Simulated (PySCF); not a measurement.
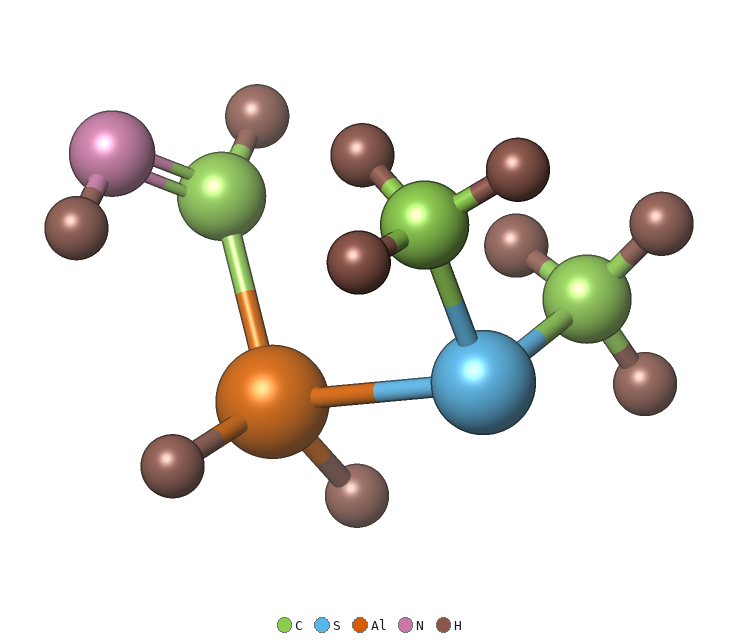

The geometry was computed by an optimisation with GFN2-xTB. No frequency run is at hand to confirm it as a minimum. Level of theory: ωB97X-D/def2-SVPD, gas phase (PySCF 2.14.0). Excitations: vertical, linear response.

What does the calculation give?

The species is C₃H₁₀AlNS (`[H]/N=[CH]\[AlH2-][S+](C)C`).
- dipole moment: 4.61 D
- HOMO energy (Kohn–Sham orbital): −8.13 eV
- LUMO energy (Kohn–Sham orbital): 0.96 eV
- HOMO–LUMO gap: 9.09 eV
- mean static polarisability: 94.0 bohr³
- lowest vertical singlet excitation: 3.77 eV
- its oscillator strength: 0.001
- brightest of the 8 lowest singlets: 6.88 eV
- its oscillator strength: 0.14

The geometry is semi-empirical. Around Al such bond lengths and angles can be off by a tenth of an ångström or more and by several degrees, and values that hang on the shape move with them.

Run time: the TDDFT wB97X-D/def2-SVPD run behind this (16 atoms in its input) took 63 s (wall time) on one thread of Arm Neoverse N1, with a peak memory of 0.89 GiB. The host was shared with other jobs.
